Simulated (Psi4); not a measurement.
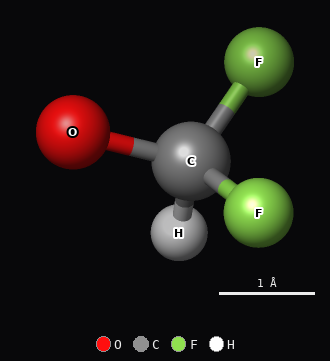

Figure 1. The input geometry (ball-and-stick view, seen at a tilt). Bond lengths as drawn: C–F 1.35 Å, C–H 1.11 Å and C–O 1.32 Å.

**Single-point calculation, with input and output: CHF2O**

CHF2O, multiplicity 2, SMILES [O]C(F)F, computed with MP2.5/pcseg-0, UHF, DKH2 (Psi4 1.11).

The geometry comes from this level: PBE0-D4/def2-TZVP.

The program's output:
```
Psi4 1.11 release

Relativistic analytic gradients are not implemented yet, re-routing to finite differences.

   => Loading Basis Set <=

    Name: PCSEG-0
    Role: ORBITAL
    Keyword: BASIS

         ---------------------------------------------------------
                                   SCF
                              UHF Reference
                        1 Threads,   1525 MiB Core
         ---------------------------------------------------------

  ==> Geometry <==

    Molecular point group: c1
    Full point group: C1

    Geometry (in Bohr), charge = 0, multiplicity = 2:

       Center              X                  Y                   Z               Mass
    ------------   -----------------  -----------------  -----------------  -----------------
         O           -1.023475670000    -0.732646820000     2.150319360000    15.994914619570
         C            0.020786990000     0.002267670000     0.007747880000    12.000000000000
         F            2.083801000000    -1.337926100000    -0.647798120000    18.998403162730
         F           -1.559779940000    -0.064628630000    -1.987047020000    18.998403162730
         H            0.573153930000     1.993661060000     0.398354270000     1.007825032230

  Running in c1 symmetry.

  Rotational constants: A =      0.31528  B =      0.31317  C =      0.19050 [cm^-1]
  Rotational constants: A =   9451.96461  B =   9388.46816  C =   5710.95840 [MHz]
  Nuclear repulsion =  125.371685186475332

  Charge       = 0
  Multiplicity = 2
  Electrons    = 33
  Nalpha       = 17
  Nbeta        = 16

  ==> Algorithm <==

  SCF Algorithm Type is PK.
  DIIS enabled.
  MOM disabled.
  Fractional occupation disabled.
  Guess Type is MODHUCKEL.
  Energy threshold   = 1.00e-08
  Density threshold  = 1.00e-08
  Integral threshold = 1.00e-12

  ==> Primary Basis <==

  Basis Set: PCSEG-0
    Blend: PCSEG-0
    Number of shells: 22
    Number of basis functions: 38
    Number of Cartesian functions: 38
    Spherical Harmonics?: true
    Max angular momentum: 1

   => Loading Basis Set <=

    Name: (PCSEG-0 AUX)
    Role: DECON
    Keyword: BASIS_RELATIVISTIC

  ==> Integral Setup <==

  Using in-core PK algorithm.
   Calculation information:
      Number of atoms:                   5
      Number of AO shells:              22
      Number of primitives:             39
      Number of atomic orbitals:        38
      Number of basis functions:        38

      Integral cutoff                 1.00e-12
      Number of threads:                 1

  Performing in-core PK
  Using 549822 doubles for integral storage.
  We computed 29925 shell quartets total.
  Whereas there are 32131 unique shell quartets.

  ==> DiskJK: Disk-Based J/K Matrices <==

    J tasked:                  Yes
    K tasked:                  Yes
    wK tasked:                  No
    Memory [MiB]:             1144
    Schwarz Cutoff:          1E-12

    Computing 2-order Douglas-Kroll-Hess integrals.
    Adding Douglas-Kroll-Hess corrections to the potential integrals.
  Minimum eigenvalue in the overlap matrix is 1.6167512903E-02.
  Reciprocal condition number of the overlap matrix is 4.2372632770E-03.
    Using symmetric orthogonalization.

  ==> Pre-Iterations <==

   -------------------------------------------------------
    Irrep   Nso     Nmo     Nalpha   Nbeta   Ndocc  Nsocc
   -------------------------------------------------------
     A         38      38      17      16      16       1
   -------------------------------------------------------
    Total      38      38      17      16      16       1
   -------------------------------------------------------

  ==> Iterations <==

                        Total Energy        Delta E     RMS |[F,P]|

   @UHF iter   1:  -310.38304549090367   -3.10383e+02   4.45511e-02 ADIIS/DIIS
   @UHF iter   2:  -311.19570716634661   -8.12662e-01   1.87360e-02 ADIIS/DIIS
   @UHF iter   3:  -311.38036871953250   -1.84662e-01   6.65765e-03 ADIIS/DIIS
   @UHF iter   4:  -311.41701773144712   -3.66490e-02   1.81273e-03 ADIIS/DIIS
   @UHF iter   5:  -311.42474222700224   -7.72450e-03   9.14376e-04 ADIIS/DIIS
   @UHF iter   6:  -311.42760939275217   -2.86717e-03   5.06259e-04 ADIIS/DIIS
   @UHF iter   7:  -311.42857842579309   -9.69033e-04   3.07955e-04 ADIIS/DIIS
   @UHF iter   8:  -311.42901888497278   -4.40459e-04   1.82164e-04 ADIIS/DIIS
   @UHF iter   9:  -311.42925835727624   -2.39472e-04   6.54258e-05 DIIS
   @UHF iter  10:  -311.42928132002606   -2.29627e-05   1.77128e-05 DIIS
   @UHF iter  11:  -311.42928252219400   -1.20217e-06   6.77852e-06 DIIS
   @UHF iter  12:  -311.42928264340009   -1.21206e-07   2.66125e-06 DIIS
   @UHF iter  13:  -311.42928266169207   -1.82920e-08   9.44211e-07 DIIS
   @UHF iter  14:  -311.42928266366800   -1.97593e-09   2.48432e-07 DIIS
   @UHF iter  15:  -311.42928266380841   -1.40403e-10   7.07520e-08 DIIS
   @UHF iter  16:  -311.42928266381921   -1.08002e-11   2.45453e-08 DIIS
   @UHF iter  17:  -311.42928266382103   -1.81899e-12   1.38789e-08 DIIS
   @UHF iter  18:  -311.42928266382148   -4.54747e-13   9.45026e-09 DIIS
  Energy and wave function converged.

  ==> Post-Iterations <==

   @Spin Contamination Metric:   4.977926423E-03
   @S^2 Expected:                7.500000000E-01
   @S^2 Observed:                7.549779264E-01
   @S   Expected:                5.000000000E-01
   @S   Observed:                5.000000000E-01

    Orbital Energies [Eh]
    ---------------------

    Alpha Occupied:

       1A    -26.369002     2A    -26.368918     3A    -20.718985
       4A    -11.507199     5A     -1.720655     6A     -1.637761
       7A     -1.510020     8A     -0.961374     9A     -0.854148
      10A     -0.806355    11A     -0.793402    12A     -0.711898
      13A     -0.692031    14A     -0.657073    15A     -0.653312
      16A     -0.607020    17A     -0.581484

    Alpha Virtual:

      18A      0.198571    19A      0.349351    20A      0.389131
      21A      0.425754    22A      0.636864    23A      0.901116
      24A      0.905602    25A      0.914467    26A      1.062334
      27A      1.350746    28A      1.680490    29A      1.702691
      30A      1.766659    31A      1.857265    32A      2.156663
      33A      2.165931    34A      2.259186    35A      2.333589
      36A      2.419829    37A      2.616593    38A      2.688241

    Beta Occupied:

       1A    -26.368477     2A    -26.368396     3A    -20.679388
       4A    -11.510878     5A     -1.715518     6A     -1.635784
       7A     -1.387410     8A     -0.934629     9A     -0.821940
      10A     -0.799670    11A     -0.768450    12A     -0.691266
      13A     -0.660134    14A     -0.651429    15A     -0.590712
      16A     -0.562913

    Beta Virtual:

      17A      0.039821    18A      0.207200    19A      0.352417
      20A      0.419010    21A      0.446822    22A      0.639470
      23A      0.898856    24A      0.908383    25A      0.946249
      26A      1.066142    27A      1.392122    28A      1.709459
      29A      1.786869    30A      1.825267    31A      1.887088
      32A      2.167216    33A      2.180518    34A      2.278464
      35A      2.333549    36A      2.422020    37A      2.619729
      38A      2.691586

    Final Occupation by Irrep:
              A
    DOCC [    16 ]
    SOCC [     1 ]
    NA   [    17 ]
    NB   [    16 ]

  @UHF Final Energy:  -311.42928266382148

   => Energetics <=

    Nuclear Repulsion Energy =            125.3716851864753323
    One-Electron Energy =                -680.3043026526127051
    Two-Electron Energy =                 243.5033348023158624
    Total Energy =                       -311.4292826638214819

  UHF NO Occupations:
  HONO-2 :   15  A 1.9991391
  HONO-1 :   16  A 1.9989178
  HONO-0 :   17  A 1.0000000
  LUNO+0 :   18  A 0.0010822
  LUNO+1 :   19  A 0.0008609
  LUNO+2 :   20  A 0.0003404
  LUNO+3 :   21  A 0.0001465

Computation Completed

Properties will be evaluated at   0.000000,   0.000000,   0.000000 [a0]

Properties computed using the SCF density matrix

 Multipole Moments:

 ------------------------------------------------------------------------------------
     Multipole            Electronic (a.u.)      Nuclear  (a.u.)        Total (a.u.)
 ------------------------------------------------------------------------------------

 L = 1.  Multiply by 2.5417464519 to convert [e a0] to [Debye]
 Dipole X            :          2.9317909           -2.7737400            0.1580509
 Dipole Y            :         17.1867137          -16.4769000            0.7098136
 Dipole Z            :          6.3109625           -6.0662098            0.2447527
 Magnitude           :                                                    0.7672805

 ------------------------------------------------------------------------------------

	total time  =          1 seconds =       0.02 minutes
   => Loading Basis Set <=

    Name: (PCSEG-0 AUX)
    Role: DECON
    Keyword: BASIS_RELATIVISTIC

 MINTS: Wrapper to libmints.

   Calculation information:
      Number of threads:                 1
      Number of atoms:                   5
      Number of AO shells:              22
      Number of SO shells:              22
      Number of primitives:             39
      Number of atomic orbitals:        38
      Number of basis functions:        38

      Number of irreps:                  1
      Integral cutoff                 1.00e-12
      Number of functions per irrep: [  38 ]

 OEINTS: Overlap, kinetic, potential, dipole, and quadrupole integrals
         stored in file 35.

      Computing two-electron integrals...done
      Computed 255057 non-zero two-electron integrals.
        Stored in file 33.

  Module OCC Options:
  ----------------------------------------------------------------------------
  ACTIVE                        => (empty)
  BASIS_RELATIVISTIC            => (empty)
  BENCH                         => (empty)
  CACHELEVEL                    => (empty)
  CCL_ENERGY                    => (empty)
  CC_MAXITER                    => (empty)
  CC_TYPE                       => (empty)
  CEPA_OS_SCALE                 => (empty)
  CEPA_SOS_SCALE                => (empty)
  CEPA_SS_SCALE                 => (empty)
  CEPA_TYPE                     => (empty)
  CI_TYPE                       => (empty)
  CUBEPROP_BASIS_FUNCTIONS      => (empty)
  CUBEPROP_FILEPATH             => (empty)
  CUBEPROP_ISOCONTOUR_THRESHOLD => (empty)
  CUBEPROP_ORBITALS             => (empty)
  CUBEPROP_TASKS                => (empty)
  CUBIC_BASIS_TOLERANCE         => (empty)
  CUBIC_BLOCK_MAX_POINTS        => (empty)
  CUBIC_GRID_OVERAGE            => (empty)
  CUBIC_GRID_SPACING            => (empty)
  CUTOFF                        => (empty)
  DDX                           => (empty)
  DEBUG                         => (empty)
  DERTYPE                       => (empty)
  DF_BASIS_CC                   => (empty)
  DIE_IF_NOT_CONVERGED          => (empty)
  DIIS_MAX_VECS                 => (empty)
  DIIS_MIN_VECS                 => (empty)
  DKH_ORDER                     => 2               !
  DOCC                          => (empty)
  DO_DIIS                       => (empty)
  DO_LEVEL_SHIFT                => (empty)
  DO_SCS                        => (empty)
  DO_SOS                        => (empty)
  E3_SCALE                      => (empty)
  EA_POLES                      => (empty)
  EKT_EA                        => (empty)
  EKT_IP                        => (empty)
  EP_EA_POLES                   => (empty)
  EP_IP_POLES                   => (empty)
  EP_MAXITER                    => (empty)
  EXTERNAL_POTENTIAL_SYMMETRY   => (empty)
  E_CONVERGENCE                 => 1e-06           !
  FREEZE_CORE                   => 1               !
  FREEZE_CORE_POLICY            => (empty)
  FROZEN_DOCC                   => (empty)
  FROZEN_UOCC                   => (empty)
  INTEGRAL_PACKAGE              => (empty)
  IP_POLES                      => (empty)
  LEVEL_SHIFT                   => (empty)
  LITERAL_CFOUR                 => (empty)
  LS_THC_BASIS_TOLERANCE        => (empty)
  LS_THC_DF                     => (empty)
  LS_THC_PRUNING_SCHEME         => (empty)
  LS_THC_RADIAL_POINTS          => (empty)
  LS_THC_SPHERICAL_POINTS       => (empty)
  LS_THC_S_EPSILON              => (empty)
  LS_THC_WEIGHTS_TOLERANCE      => (empty)
  MAT_NUM_COLUMN_PRINT          => (empty)
  MAX_MOGRAD_CONVERGENCE        => (empty)
  MAX_RADIAL_MOMENT             => (empty)
  MBIS_D_CONVERGENCE            => (empty)
  MBIS_MAXITER                  => (empty)
  MBIS_PRUNING_SCHEME           => (empty)
  MBIS_RADIAL_POINTS            => (empty)
  MBIS_SPHERICAL_POINTS         => (empty)
  MOGRAD_DAMPING                => (empty)
  MOLDEN_WITH_VIRTUAL           => (empty)
  MO_MAXITER                    => (empty)
  MO_READ                       => (empty)
  MO_STEP_MAX                   => (empty)
  MO_WRITE                      => (empty)
  MP2_OS_SCALE                  => (empty)
  MP2_SOS_SCALE                 => (empty)
  MP2_SOS_SCALE2                => (empty)
  MP2_SS_SCALE                  => (empty)
  MP2_TYPE                      => (empty)
  MP_TYPE                       => CONV            !
  NAT_ORBS                      => (empty)
  NUM_FROZEN_DOCC               => (empty)
  NUM_FROZEN_UOCC               => (empty)
  NUM_GPUS                      => (empty)
  OCC_ORBS_PRINT                => (empty)
  OEPROP                        => (empty)
  OPT_METHOD                    => (empty)
  ORBITAL_OPTIMIZER_PACKAGE     => (empty)
  ORB_OPT                       => FALSE           !
  ORB_RESP_SOLVER               => (empty)
  ORTH_TYPE                     => (empty)
  OS_SCALE                      => (empty)
  PARENT_SYMMETRY               => (empty)
  PCG_BETA_TYPE                 => (empty)
  PCG_CONVERGENCE               => (empty)
  PCG_MAXITER                   => (empty)
  PCM                           => (empty)
  PE                            => (empty)
  PRINT                         => (empty)
  PRINT_NOONS                   => (empty)
  PROPERTIES                    => (empty)
  PROPERTIES_ORIGIN             => (empty)
  PUREAM                        => (empty)
  QC_MODULE                     => OCC             !
  RAS1                          => (empty)
  RAS2                          => (empty)
  RAS3                          => (empty)
  RAS4                          => (empty)
  RELATIVISTIC                  => DKH             !
  RELAXED                       => (empty)
  REMP_A                        => (empty)
  RESTRICTED_DOCC               => (empty)
  RESTRICTED_UOCC               => (empty)
  RMS_MOGRAD_CONVERGENCE        => (empty)
  R_CONVERGENCE                 => (empty)
  SCF_TYPE                      => (empty)
  SCREENING                     => (empty)
  SCS_TYPE                      => (empty)
  SOCC                          => (empty)
  SOS_TYPE                      => (empty)
  SPIN_SCALE_TYPE               => NONE            !
  SS_SCALE                      => (empty)
  SYMMETRIZE                    => (empty)
  TPDM_ABCD_TYPE                => (empty)
  WFN                           => (empty)
  WFN_TYPE                      => OMP2.5          !
  WRITER_FILE_LABEL             => (empty)
  ZORA_BASIS_TOLERANCE          => (empty)
  ZORA_NR_DEBUG                 => (empty)
  ZORA_PRUNING_SCHEME           => (empty)
  ZORA_RADIAL_POINTS            => (empty)
  ZORA_SPHERICAL_POINTS         => (empty)

 ==============================================================================
 ==============================================================================
 ==============================================================================

                             MP2.5

 ==============================================================================
 ==============================================================================
 ==============================================================================

	MO spaces per irreps...

	IRREP   FC   AOCC  BOCC  AVIR    BVIR  FV
	==========================================
	   A     4    13    12    21     22     0
	==========================================

	Computing MP2 energy using SCF MOs (Canonical MP2)...
	==============================================================================
	Nuclear Repulsion Energy (a.u.)    :   125.37168518647533
	SCF Energy (a.u.)                  :  -311.42928266382148
	REF Energy (a.u.)                  :  -311.42928266382148
	Alpha-Alpha Contribution (a.u.)    :    -0.05844113486975
	Alpha-Beta Contribution (a.u.)     :    -0.31059250444185
	Beta-Beta Contribution (a.u.)      :    -0.05175426108258
	Scaled_SS Correlation Energy (a.u.):    -0.03673179865077
	Scaled_OS Correlation Energy (a.u.):    -0.37271100533022
	SCS-MP2 Total Energy (a.u.)        :  -311.83872546780253
	SOS-MP2 Total Energy (a.u.)        :  -311.83305291959590
	SCSN-MP2 Total Energy (a.u.)       :  -311.62322656069756
	SCS-MP2-VDW Total Energy (a.u.)    :  -311.88193876748323
	SOS-PI-MP2 Total Energy (a.u.)     :  -311.86411217004007
	MP2 Correlation Energy (a.u.)      :    -0.42078790039417
	MP2 Total Energy (a.u.)            :  -311.85007056421563
	==============================================================================

	Computing MP2.5 energy using SCF MOs (Canonical MP2.5)...
	==============================================================================
	Nuclear Repulsion Energy (a.u.)    :   125.37168518647533
	SCF Energy (a.u.)                  :  -311.42928266382148
	REF Energy (a.u.)                  :  -311.42928266382148
	Alpha-Alpha Contribution (a.u.)    :    -0.05485808978373
	Alpha-Beta Contribution (a.u.)     :    -0.31670820622264
	Beta-Beta Contribution (a.u.)      :    -0.04830576148129
	0.5 Energy Correction (a.u.)       :     0.00091584290647
	MP2.5 Correlation Energy (a.u.)    :    -0.41987205748767
	MP2.5 Total Energy (a.u.)          :  -311.84915472130916
	==============================================================================

	total time  =          1 seconds =       0.02 minutes

    Psi4 run time: 0:00:01.50
```

This output came from the following input.

The input (input.json):
```
{
  "schema_name": "qcschema_input",
  "schema_version": 1,
  "molecule": {
    "schema_name": "qcschema_molecule",
    "schema_version": 2,
    "symbols": ["O", "C", "F", "F", "H"],
    "geometry": [-1.02347567, -0.73264682, 2.15031936, 0.02078699, 0.00226767, 0.00774788, 2.083801, -1.3379261, -0.64779812, -1.55977994, -0.06462863, -1.98704702, 0.57315393, 1.99366106, 0.39835427],
    "molecular_charge": 0,
    "molecular_multiplicity": 2,
    "fix_symmetry": "c1",
    "fix_com": true,
    "fix_orientation": true
  },
  "driver": "energy",
  "model": {
    "method": "mp2.5",
    "basis": "pcseg-0"
  },
  "keywords": {
    "reference": "uhf",
    "freeze_core": true,
    "mp_type": "conv",
    "guess": "modhuckel",
    "qc_module": "occ",
    "maxiter": 100,
    "relativistic": "dkh",
    "dkh_order": 2
  }
}
```

Launched with:
```bash
psi4 --qcschema input.json -n 1 --memory 1600MB
```

Key numbers:

- outcome: converged
- total energy: −311.849155 hartree
- SCF energy: −311.429283 hartree
- MP2 energy: −311.850071 hartree
- correlation energy: −0.419872 hartree
- basis functions: 38
- ⟨S²⟩: 0.755
- hardware: 1 thread of Intel Xeon (Granite Rapids), 16 GiB of memory available, shared host
- wall time: 2.8 s
- peak memory: 0.19 GiB

Settings chosen away from the usual ones: guess set to modhuckel; qc_module set to occ.
